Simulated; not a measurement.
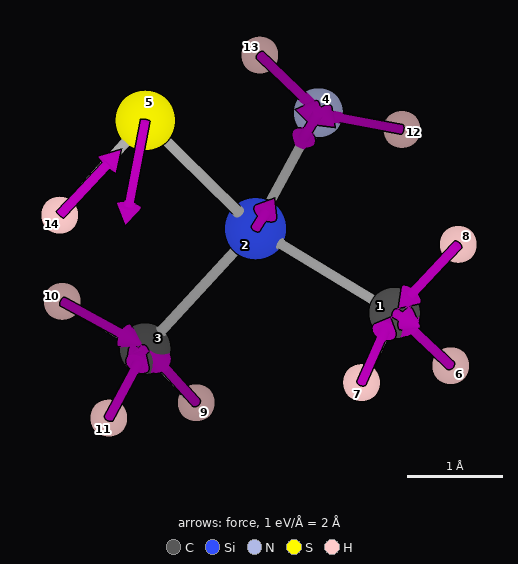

Starting geometry of C$_{2}$H$_{9}$NSSi with the computed forces as purple arrows. Style: ball-and-stick. Shown from a free direction.

The start comes from PBE-D4/def2-SVP.

All numbers below come from an electronic-structure code, RKS PBE0-D4/def2-TZVP. (force threshold 0.005 eV/Å; at most 150 steps)

Question: What follows when this structure is relaxed?

Answer: It isn't relaxed: the largest force vector, on H atoms, is 0.66 eV/Å. The final displacements have little in common with the starting forces (cosine between the two patterns 0.27). H12 moves most after the best rigid fit: 0.81 Å. Largest moves by element: H 0.81 Å, N 0.30 Å, C 0.11 Å, S 0.10 Å, Si 0.08 Å. Among the contacts that change: Si2–C3 1.893 → 1.862 Å, Si2–N4 1.741 → 1.717 Å, C1–Si2 1.883 → 1.862 Å, S5–H14 1.362 → 1.344 Å. Bond angles that change, for instance: C3–Si2–N4 116.5° → 108.8°, N4–Si2–S5 103.7° → 108.6°, C1–Si2–S5 112.5° → 109.2°. Among other motions, groups turn about Si2–S5 by about 30°. After 24 accepted moves (29 points after the start) the energy has fallen by 2.26 kcal/mol. The largest force component goes from 0.65 to 0.0045 eV/Å. The line search rejected the trial steps at points 9, 11, 18, 21, 24 of the run, counted from 0. Cost: 2.1 min on 4 threads of Arm Neoverse V1, with other jobs on the host.
